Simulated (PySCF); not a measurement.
# NMR shielding calculation of NH$_{3}$

- system: NH$_{3}$ (ammonia), SMILES N
- method: GIAO PBE0/def2-TZVP NMR shielding, non-relativistic, gas phase (PySCF 2.14.0)

The geometry comes from this level: GFN2-xTB. It belongs to a series of runs on one base structure; here: PBE0/def2-TZVP; conv 1e-11; aux def2-universal-jkfit. Figures and captions count atoms from 1; the log counts them from 0 in places.

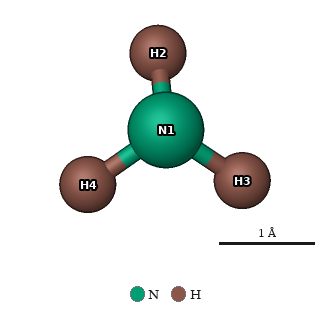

Fig. 1: The input geometry (ball-and-stick view, seen at a tilt; atoms are numbered from 1 in the order of the input). Bond lengths as drawn: H–N 1.01 Å.

### Input
```
{"job": {"kind": "nmr", "xc": "PBE0", "basis": "def2-TZVP", "pop": true, "scf": {"conv": 1e-11, "aux": "def2-universal-jkfit"}}, "charge": 0, "multiplicity": 1}
N      0.005567     0.002694     0.269341
H      0.924501    -0.196064    -0.106804
H     -0.630350    -0.700539    -0.086466
H     -0.289484     0.898682    -0.098925
```

The first line tells a small driver script what to run in PySCF; the rest is the geometry in Å.

Hardware: 1 CPU thread, shared host.

Command:
```bash
OMP_NUM_THREADS=1 python <driver script> task.json out
```

### Output
```
final grid: 27112 points
cycle   1  E = -56.4827631662  dE = -9.061e-02  |g| = 3.706e-01  |ddm| = 1.092e+00
cycle   2  E = -56.4627902458  dE =  1.997e-02  |g| = 4.906e-01  |ddm| = 4.742e-01
cycle   3  E = -56.5130444842  dE = -5.025e-02  |g| = 1.657e-02  |ddm| = 2.617e-01
cycle   4  E = -56.5130971632  dE = -5.268e-05  |g| = 3.168e-03  |ddm| = 1.185e-02
cycle   5  E = -56.5130990775  dE = -1.914e-06  |g| = 2.639e-04  |ddm| = 2.141e-03
cycle   6  E = -56.5130990926  dE = -1.509e-08  |g| = 8.510e-06  |ddm| = 1.827e-04
cycle   7  E = -56.5130990926  dE = -2.726e-11  |g| = 1.291e-06  |ddm| = 1.610e-05
cycle   8  E = -56.5130990926  dE = -8.527e-13  |g| = 1.388e-07  |ddm| = 3.106e-06
converged SCF energy = -56.5130990926

GIAO shielding tensors (ppm)
atom      isotropic    diamagn.    paramagn.     s11        s22        s33       span
  0 N      267.787     315.065     -47.278    233.847    284.748    284.766     50.919
  1 H       32.142      30.606       1.536     26.562     27.469     42.396     15.834
  2 H       32.139      30.605       1.533     26.560     27.465     42.391     15.831
  3 H       32.139      30.605       1.534     26.560     27.466     42.392     15.832
```

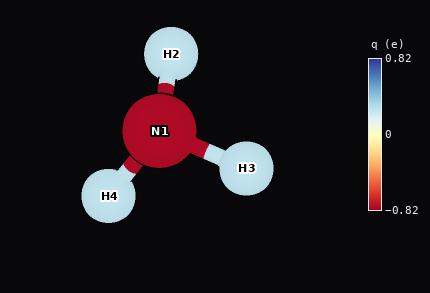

Fig. 2: IAO charges, as the colour of each atom (ball-and-stick view, seen at a tilt; atoms are numbered from 1 in the order of the input). By element: N −0.78 and H +0.26 e.

### Results in brief

```json
{"quantity": "outcome", "value": "converged"}
{"quantity": "total energy", "value": "−56.513099 hartree"}
{"quantity": "HOMO", "value": "−7.53 eV"}
{"quantity": "LUMO", "value": "1.07 eV"}
{"quantity": "dipole moment", "value": "1.66 D"}
{"quantity": "isotropic shielding, N", "value": "267.8 ppm"}
{"quantity": "isotropic shielding, H", "value": "32.1 ppm"}
{"quantity": "wall time", "value": "0.99 s"}
{"quantity": "peak memory", "value": "0.3 GiB"}
```

Settings chosen away from the usual ones: PBE0/def2-TZVP; conv 1e-11; aux def2-universal-jkfit.

Hardware used: one thread of Arm Neoverse V2. The machine was shared with other jobs.
